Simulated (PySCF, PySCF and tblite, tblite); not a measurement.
# C7H8O: conformers and averaged spectra

Aim: find the conformers of C7H8O (`O=CC1=CC=CCC1`), weigh them, and average their properties.

Programs: PySCF 2.14.0 with density-fitted response routines of our own, and tblite 0.8.0. All values are computed, except where a source is named. Atoms count from 0 throughout.

## (1) The starting structure

16 atoms, charge 0, multiplicity 1; geometry from: MMFF94s geometry.

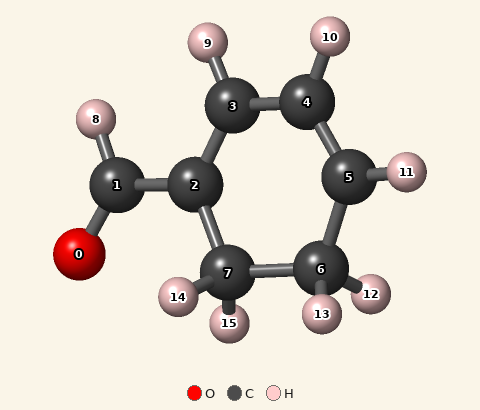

The starting geometry (oxygen red, carbon dark grey, hydrogen pink), atoms numbered.

## (2) GFN2-xTB relaxation, conformer 1

The job: settings as JSON, then the geometry in Å.

```
{"job": {"xc": "GFN2-xTB", "basis": "xTB", "kind": "relax"}, "charge": 0, "multiplicity": 1}
O     -3.131800     0.721200     0.058800
C     -2.075500     1.322900    -0.003400
C     -0.757000     0.614300     0.047500
C      0.359900     1.353700    -0.011700
C      1.654100     0.708500     0.057000
C      1.774600    -0.622200    -0.038300
C      0.594500    -1.533200    -0.174800
C     -0.760500    -0.877700     0.142300
H     -2.021700     2.414600    -0.069800
H      0.346000     2.429600    -0.062000
H      2.529400     1.343700     0.135500
H      2.763000    -1.078500    -0.020500
H      0.578700    -1.925600    -1.186400
H      0.732300    -2.402400     0.486200
H     -1.075100    -1.152700     1.157000
H     -1.518400    -1.307000    -0.528600
```

Started as:

```console
> OMP_NUM_THREADS=1 python ens_run.py task.json out
```

One launch serves the whole session.

The log of the run:

```text
step      E/eV     max force
  0    -627.83686    1.700
  1    -627.88560    0.829
  2    -627.89314    0.605
  3    -627.89990    0.231
  4    -627.90601    0.147
  5    -627.90825    0.160
  6    -627.91040    0.091
  7    -627.91192    0.081
  8    -627.91288    0.087
  9    -627.91332    0.060
 10    -627.91372    0.058
 11    -627.91421    0.070
 12    -627.91489    0.078
 13    -627.91569    0.074
 14    -627.91653    0.082
 15    -627.91740    0.091
 16    -627.91847    0.093
 17    -627.91993    0.103
 18    -627.92184    0.133
 19    -627.92407    0.158
 20    -627.92655    0.148
 21    -627.92918    0.140
 22    -627.93155    0.109
 23    -627.93381    0.124
 24    -627.93633    0.144
 25    -627.93909    0.126
 26    -627.94158    0.114
 27    -627.94360    0.119
 28    -627.94536    0.169
 29    -627.94726    0.131
 30    -627.94937    0.105
 31    -627.95186    0.077
 32    -627.95255    0.052
 33    -627.95322    0.054
 34    -627.95355    0.055
 35    -627.95402    0.048
 36    -627.95439    0.047
 37    -627.95473    0.051
 38    -627.95505    0.058
 39    -627.95542    0.057
 40    -627.95579    0.047
 41    -627.95612    0.042
 42    -627.95645    0.048
 43    -627.95685    0.048
 44    -627.95732    0.057
 45    -627.95770    0.040
 46    -627.95793    0.032
 47    -627.95793    0.032
 48    -627.95802    0.028
 49    -627.95827    0.028
 50    -627.95831    0.033
 51    -627.95841    0.029
 52    -627.95849    0.017
 53    -627.95853    0.014
 54    -627.95856    0.015
 55    -627.95859    0.014
 56    -627.95862    0.014
 57    -627.95864    0.010
 58    -627.95866    0.010
 59    -627.95867    0.012
 60    -627.95868    0.010
 61    -627.95870    0.011
 62    -627.95872    0.010
 63    -627.95874    0.012
 64    -627.95876    0.013
 65    -627.95877    0.011
 66    -627.95879    0.008
 67    -627.95880    0.007
 68    -627.95880    0.007
 69    -627.95881    0.007
 70    -627.95881    0.007
 71    -627.95882    0.007
 72    -627.95883    0.007
 73    -627.95884    0.008
 74    -627.95884    0.005
 75    -627.95885    0.005
 76    -627.95885    0.005
 77    -627.95886    0.007
 78    -627.95887    0.006
 79    -627.95887    0.004
```

The energy fell by 0.122 eV, and the atoms moved 0.23 Å (root mean square).

**GFN2-xTB relaxation, conformer 2**

The job: settings as JSON, then the geometry in Å.

```
{"job": {"xc": "GFN2-xTB", "basis": "xTB", "kind": "relax"}, "charge": 0, "multiplicity": 1}
O      3.178000     1.081500     0.104100
C      2.428900     0.128700     0.287300
C      0.967900     0.166800     0.143800
C      0.367400     1.331800    -0.217200
C     -1.065600     1.409300    -0.347600
C     -1.837700     0.312200    -0.338100
C     -1.261700    -1.061400    -0.146000
C      0.192000    -1.089800     0.389100
H      2.842400    -0.857400     0.608200
H      0.941300     2.229600    -0.373400
H     -1.502300     2.393200    -0.509400
H     -2.909800     0.398200    -0.477000
H     -1.906600    -1.625700     0.558800
H     -1.305000    -1.589200    -1.107900
H      0.699600    -1.941100    -0.065300
H      0.163600    -1.277500     1.479200
```

The log of the run:

```text
step      E/eV     max force
  0    -627.82895    1.291
  1    -627.85086    1.232
  2    -627.86396    0.271
  3    -627.86859    0.198
  4    -627.87356    0.168
  5    -627.87540    0.101
  6    -627.87743    0.107
  7    -627.87956    0.154
  8    -627.88094    0.103
  9    -627.88151    0.058
 10    -627.88187    0.061
 11    -627.88235    0.070
 12    -627.88328    0.096
 13    -627.88426    0.090
 14    -627.88533    0.087
 15    -627.88656    0.104
 16    -627.88814    0.112
 17    -627.88998    0.108
 18    -627.89185    0.107
 19    -627.89371    0.111
 20    -627.89573    0.112
 21    -627.89799    0.122
 22    -627.90038    0.126
 23    -627.90283    0.147
 24    -627.90535    0.166
 25    -627.90789    0.140
 26    -627.91016    0.122
 27    -627.91205    0.100
 28    -627.91391    0.143
 29    -627.91599    0.169
 30    -627.91744    0.139
 31    -627.91860    0.116
 32    -627.91948    0.059
 33    -627.92011    0.048
 34    -627.92057    0.065
 35    -627.92116    0.065
 36    -627.92154    0.049
 37    -627.92186    0.042
 38    -627.92221    0.047
 39    -627.92266    0.058
 40    -627.92313    0.055
 41    -627.92354    0.051
 42    -627.92389    0.039
 43    -627.92389    0.039
 44    -627.92403    0.037
 45    -627.92436    0.050
 46    -627.92448    0.046
 47    -627.92467    0.056
 48    -627.92487    0.047
 49    -627.92503    0.032
 50    -627.92518    0.024
 51    -627.92528    0.031
 52    -627.92539    0.035
 53    -627.92553    0.034
 54    -627.92570    0.034
 55    -627.92587    0.029
 56    -627.92601    0.026
 57    -627.92613    0.029
 58    -627.92625    0.027
 59    -627.92639    0.026
 60    -627.92650    0.025
 61    -627.92659    0.024
 62    -627.92666    0.025
 63    -627.92672    0.017
 64    -627.92675    0.014
 65    -627.92677    0.012
 66    -627.92679    0.011
 67    -627.92681    0.011
 68    -627.92682    0.012
 69    -627.92684    0.013
 70    -627.92685    0.010
 71    -627.92687    0.011
 72    -627.92688    0.010
 73    -627.92688    0.007
 74    -627.92689    0.006
 75    -627.92690    0.008
 76    -627.92691    0.007
 77    -627.92691    0.007
 78    -627.92692    0.006
 79    -627.92693    0.006
 80    -627.92693    0.008
 81    -627.92694    0.007
 82    -627.92695    0.008
 83    -627.92696    0.008
 84    -627.92697    0.009
 85    -627.92698    0.009
 86    -627.92699    0.007
 87    -627.92700    0.007
 88    -627.92700    0.008
 89    -627.92701    0.008
 90    -627.92701    0.005
 91    -627.92701    0.004
```

Hardware: 1 thread of Arm Neoverse N1, shared host.

The energy fell by 0.098 eV, and the atoms moved 0.23 Å (root mean square).

## (3) Shieldings, conformer 1: PBE0/pcSseg-1

The job: settings as JSON, then the geometry in Å.

```
{"job": {"xc": "PBE0", "basis": "pcSseg-1", "kind": "nmr", "pop": true}, "charge": 0, "multiplicity": 1}
O     -3.135569     0.671234    -0.091857
C     -2.071869     1.245605    -0.112988
C     -0.770805     0.612046     0.033851
C      0.370846     1.327698    -0.007867
C      1.650901     0.682866     0.137475
C      1.752331    -0.644927     0.022064
C      0.553012    -1.489140    -0.278333
C     -0.717228    -0.867844     0.299269
H     -2.021776     2.344054    -0.257981
H      0.346954     2.398129    -0.156956
H      2.519570     1.301081     0.307223
H      2.711120    -1.139218     0.077798
H      0.467417    -1.577023    -1.368768
H      0.688178    -2.497224     0.115916
H     -0.742759    -1.017008     1.384884
H     -1.607922    -1.341386    -0.115138
```

The log of the run:

```text
coarse grid: 13648 points
cycle   1  E = -346.1167981759  dE =  1.347e+00  |g| = 7.714e-01  |ddm| = 3.783e+00
cycle   2  E = -345.6954829012  dE =  4.213e-01  |g| = 1.627e+00  |ddm| = 3.265e+00
cycle   3  E = -346.2359304026  dE = -5.404e-01  |g| = 1.701e-01  |ddm| = 2.665e+00
cycle   4  E = -346.2419099624  dE = -5.980e-03  |g| = 8.400e-02  |ddm| = 2.738e-01
cycle   5  E = -346.2435715529  dE = -1.662e-03  |g| = 2.416e-02  |ddm| = 1.146e-01
cycle   6  E = -346.2436957530  dE = -1.242e-04  |g| = 9.836e-03  |ddm| = 2.868e-02
cycle   7  E = -346.2437197096  dE = -2.396e-05  |g| = 2.245e-03  |ddm| = 1.066e-02
cycle   8  E = -346.2437207787  dE = -1.069e-06  |g| = 6.797e-04  |ddm| = 3.518e-03
final grid: 132640 points
cycle   9  E = -346.3030435646  dE = -2.661e-05  |g| = 1.226e-02  |ddm| = 4.002e-02
cycle  10  E = -346.3029614371  dE =  8.213e-05  |g| = 2.367e-02  |ddm| = 3.489e-02
cycle  11  E = -346.3030746376  dE = -1.132e-04  |g| = 2.717e-03  |ddm| = 2.609e-02
cycle  12  E = -346.3030762396  dE = -1.602e-06  |g| = 3.273e-04  |ddm| = 2.951e-03
cycle  13  E = -346.3030762598  dE = -2.028e-08  |g| = 1.516e-04  |ddm| = 5.362e-04
cycle  14  E = -346.3030762650  dE = -5.189e-09  |g| = 5.398e-05  |ddm| = 1.699e-04
cycle  15  E = -346.3030762657  dE = -6.885e-10  |g| = 1.469e-05  |ddm| = 5.900e-05
converged SCF energy = -346.3030762657

GIAO shielding tensors (ppm)
atom      isotropic    diamagn.    paramagn.     s11        s22        s33       span
  0 O     -334.913     398.150    -733.063   -978.270   -401.778    375.309   1353.579
  1 C       -8.613     242.233    -250.847    -95.754    -14.081     83.995    179.749
  2 C       43.962     263.649    -219.688    -42.719     24.737    149.867    192.585
  3 C       38.360     252.639    -214.279    -74.698     27.147    162.629    237.327
  4 C       54.988     252.849    -197.862    -60.536     60.481    165.018    225.553
  5 C       39.264     256.047    -216.783    -70.025     29.220    158.597    228.622
  6 C      160.094     247.533     -87.439    145.961    161.821    172.500     26.540
  7 C      166.427     245.318     -78.890    153.091    166.136    180.055     26.964
  8 H       21.892      27.562      -5.671     20.262     20.938     24.475      4.213
  9 H       24.927      32.232      -7.304     22.930     24.427     27.425      4.496
 10 H       25.156      30.086      -4.930     23.706     24.082     27.679      3.973
 11 H       25.039      30.149      -5.110     23.419     24.370     27.329      3.910
 12 H       29.429      29.934      -0.505     25.170     27.732     35.385     10.216
 13 H       29.343      29.675      -0.332     24.913     28.060     35.055     10.142
 14 H       29.662      30.216      -0.554     25.535     27.675     35.775     10.239
 15 H       28.730      31.093      -2.362     23.759     27.618     34.814     11.055
```

Wall time 36 s (1 thread of Arm Neoverse N1, shared host); peak memory 0.79 GiB.

This run: HOMO -6.81 eV, LUMO -2.13 eV; dipole 3.65 D.

## (4) Shieldings, conformer 2: PBE0/pcSseg-1

The job: settings as JSON, then the geometry in Å.

```
{"job": {"xc": "PBE0", "basis": "pcSseg-1", "kind": "nmr", "pop": false}, "charge": 0, "multiplicity": 1}
O      3.179227     0.978068    -0.081160
C      2.416065     0.078327     0.182836
C      0.962501     0.158087     0.127121
C      0.349554     1.310731    -0.214549
C     -1.085934     1.402372    -0.265823
C     -1.827938     0.290948    -0.269486
C     -1.187859    -1.062891    -0.242511
C      0.134093    -1.034077     0.524787
H      2.801481    -0.913795     0.496360
H      0.945558     2.178516    -0.456494
H     -1.535992     2.381175    -0.332769
H     -2.903351     0.333088    -0.358599
H     -1.862622    -1.794801     0.203837
H     -1.010911    -1.373714    -1.279955
H      0.687468    -1.959204     0.354821
H     -0.068936    -0.963888     1.600174
```

The log of the run:

```text
coarse grid: 13648 points
cycle   1  E = -346.1110923482  dE =  1.347e+00  |g| = 7.761e-01  |ddm| = 3.776e+00
cycle   2  E = -345.6999217264  dE =  4.112e-01  |g| = 1.622e+00  |ddm| = 3.372e+00
cycle   3  E = -346.2321245736  dE = -5.322e-01  |g| = 1.639e-01  |ddm| = 2.706e+00
cycle   4  E = -346.2377723516  dE = -5.648e-03  |g| = 7.455e-02  |ddm| = 2.564e-01
cycle   5  E = -346.2390932997  dE = -1.321e-03  |g| = 1.405e-02  |ddm| = 1.020e-01
cycle   6  E = -346.2391314552  dE = -3.816e-05  |g| = 6.153e-03  |ddm| = 1.639e-02
cycle   7  E = -346.2391398264  dE = -8.371e-06  |g| = 2.185e-03  |ddm| = 7.711e-03
final grid: 132640 points
cycle   8  E = -346.2982790789  dE = -1.317e-05  |g| = 1.414e-02  |ddm| = 3.645e-02
cycle   9  E = -346.2981639809  dE =  1.151e-04  |g| = 2.804e-02  |ddm| = 4.376e-02
cycle  10  E = -346.2983199790  dE = -1.560e-04  |g| = 2.553e-03  |ddm| = 3.133e-02
cycle  11  E = -346.2983213844  dE = -1.405e-06  |g| = 3.283e-04  |ddm| = 2.507e-03
cycle  12  E = -346.2983214041  dE = -1.970e-08  |g| = 1.739e-04  |ddm| = 5.246e-04
cycle  13  E = -346.2983214114  dE = -7.243e-09  |g| = 5.005e-05  |ddm| = 1.987e-04
cycle  14  E = -346.2983214120  dE = -5.965e-10  |g| = 1.289e-05  |ddm| = 5.633e-05
converged SCF energy = -346.2983214120

GIAO shielding tensors (ppm)
atom      isotropic    diamagn.    paramagn.     s11        s22        s33       span
  0 O     -331.600     398.549    -730.149   -969.848   -404.764    379.812   1349.659
  1 C       -8.300     241.848    -250.148    -94.470    -14.712     84.284    178.754
  2 C       50.672     263.961    -213.289    -45.349     48.287    149.077    194.425
  3 C       46.508     251.621    -205.114    -62.251     27.614    174.161    236.412
  4 C       54.046     253.341    -199.295    -62.473     58.880    165.731    228.204
  5 C       42.172     255.906    -213.734    -65.712     33.743    158.485    224.197
  6 C      159.761     247.086     -87.325    146.063    160.858    172.363     26.301
  7 C      162.021     245.175     -83.154    152.601    157.835    175.627     23.027
  8 H       21.876      27.470      -5.593     20.125     21.304     24.200      4.075
  9 H       24.245      32.298      -8.053     22.452     23.570     26.712      4.260
 10 H       25.097      30.272      -5.175     23.525     24.046     27.721      4.196
 11 H       25.222      30.199      -4.977     23.535     24.805     27.325      3.790
 12 H       29.330      29.499      -0.169     25.149     27.898     34.942      9.793
 13 H       29.247      29.704      -0.457     25.011     27.560     35.170     10.159
 14 H       29.259      30.795      -1.536     25.629     27.250     34.898      9.269
 15 H       29.245      29.987      -0.742     25.098     27.339     35.298     10.200
```

Wall time 33 s (1 thread of Arm Neoverse N1, shared host); peak memory 0.79 GiB.

In short: HOMO -6.71 eV, LUMO -2.19 eV; dipole 3.86 D.

## (5) Couplings, conformer 1: B3LYP/6-31G*+pcJ-1

The job: settings as JSON, then the geometry in Å.

```
{"job": {"xc": "B3LYP", "basis": {"default": "6-31G*", "H": "pcJ-1"}, "nuclei": ["H", "F", "P", "Si", "B"], "kind": "j"}, "charge": 0, "multiplicity": 1}
O     -3.135569     0.671234    -0.091857
C     -2.071869     1.245605    -0.112988
C     -0.770805     0.612046     0.033851
C      0.370846     1.327698    -0.007867
C      1.650901     0.682866     0.137475
C      1.752331    -0.644927     0.022064
C      0.553012    -1.489140    -0.278333
C     -0.717228    -0.867844     0.299269
H     -2.021776     2.344054    -0.257981
H      0.346954     2.398129    -0.156956
H      2.519570     1.301081     0.307223
H      2.711120    -1.139218     0.077798
H      0.467417    -1.577023    -1.368768
H      0.688178    -2.497224     0.115916
H     -0.742759    -1.017008     1.384884
H     -1.607922    -1.341386    -0.115138
```

The log of the run:

```text
coarse grid: 13648 points
cycle   1  E = -346.6641050897  dE =  1.302e+00  |g| = 8.388e-01  |ddm| = 3.791e+00
cycle   2  E = -346.0555819961  dE =  6.085e-01  |g| = 1.865e+00  |ddm| = 3.055e+00
cycle   3  E = -346.8051009644  dE = -7.495e-01  |g| = 2.314e-01  |ddm| = 2.501e+00
cycle   4  E = -346.8167043609  dE = -1.160e-02  |g| = 1.137e-01  |ddm| = 3.758e-01
cycle   5  E = -346.8197645625  dE = -3.060e-03  |g| = 3.828e-02  |ddm| = 1.426e-01
cycle   6  E = -346.8201032842  dE = -3.387e-04  |g| = 1.346e-02  |ddm| = 4.674e-02
cycle   7  E = -346.8201503117  dE = -4.703e-05  |g| = 3.145e-03  |ddm| = 1.500e-02
cycle   8  E = -346.8201525479  dE = -2.236e-06  |g| = 8.889e-04  |ddm| = 3.915e-03
final grid: 132640 points
cycle   9  E = -346.7553513819  dE = -3.898e-05  |g| = 7.143e-03  |ddm| = 3.267e-02
cycle  10  E = -346.7553328845  dE =  1.850e-05  |g| = 1.144e-02  |ddm| = 1.746e-02
cycle  11  E = -346.7553630772  dE = -3.019e-05  |g| = 2.934e-03  |ddm| = 1.303e-02
cycle  12  E = -346.7553649222  dE = -1.845e-06  |g| = 3.095e-04  |ddm| = 3.033e-03
cycle  13  E = -346.7553649402  dE = -1.804e-08  |g| = 1.401e-04  |ddm| = 4.546e-04
cycle  14  E = -346.7553649446  dE = -4.336e-09  |g| = 5.862e-05  |ddm| = 1.776e-04
cycle  15  E = -346.7553649454  dE = -8.622e-10  |g| = 1.618e-05  |ddm| = 6.725e-05
converged SCF energy = -346.7553649454

Indirect spin-spin couplings (Hz)
  i      j    bonds     total        FC       PSO       DSO        SD
  8 H    9 H    4      0.516    -0.134    -1.223     1.873         -
  8 H   10 H    5     -0.246    -0.047     0.519    -0.718         -
  8 H   11 H    6     -0.323     0.050     0.746    -1.119         -
  8 H   12 H    5     -0.445    -0.179     0.571    -0.836         -
  8 H   13 H    5      0.340     0.745     0.924    -1.329         -
  8 H   14 H    4     -0.803    -0.333     0.964    -1.434         -
  8 H   15 H    4     -0.731    -0.110     1.064    -1.685         -
  9 H   10 H    3      6.785     6.775     0.251    -0.242         -
  9 H   11 H    4     -0.403     0.242     1.170    -1.814         -
  9 H   12 H    5      1.555     1.986     0.741    -1.171         -
  9 H   13 H    5     -0.437     0.174     1.179    -1.790         -
  9 H   14 H    4     -4.397    -3.832     0.996    -1.561         -
  9 H   15 H    4     -1.060    -0.432     1.182    -1.811         -
 10 H   11 H    3     10.845    11.259     0.159    -0.573         -
 10 H   12 H    4     -4.963    -4.389     1.015    -1.590         -
 10 H   13 H    4     -1.682    -1.081     1.163    -1.764         -
 10 H   14 H    5      0.765     1.193     0.750    -1.177         -
 10 H   15 H    5     -0.453     0.151     1.171    -1.774         -
 11 H   12 H    3      3.785     4.123     0.908    -1.246         -
 11 H   13 H    3      7.688     7.601     0.182    -0.094         -
 11 H   14 H    4     -2.584    -2.233     0.737    -1.088         -
 11 H   15 H    4      0.183     0.694     1.228    -1.739         -
 12 H   13 H    2    -19.603   -19.353     1.832    -2.082         -
 12 H   14 H    3     24.294    25.083     1.808    -2.597         -
 12 H   15 H    3     10.524    10.385    -0.028     0.167         -
 13 H   14 H    3     10.177    10.065     0.007     0.105         -
 13 H   15 H    3      1.116     1.253     0.446    -0.583         -
 14 H   15 H    2    -18.230   -18.072     1.631    -1.789         -
```

Wall time 44 s (1 thread of Arm Neoverse N1, shared host); peak memory 0.89 GiB.

This run: HOMO -6.30 eV, LUMO -1.96 eV; dipole 3.55 D.

(Part 1 of 2 ends here.)
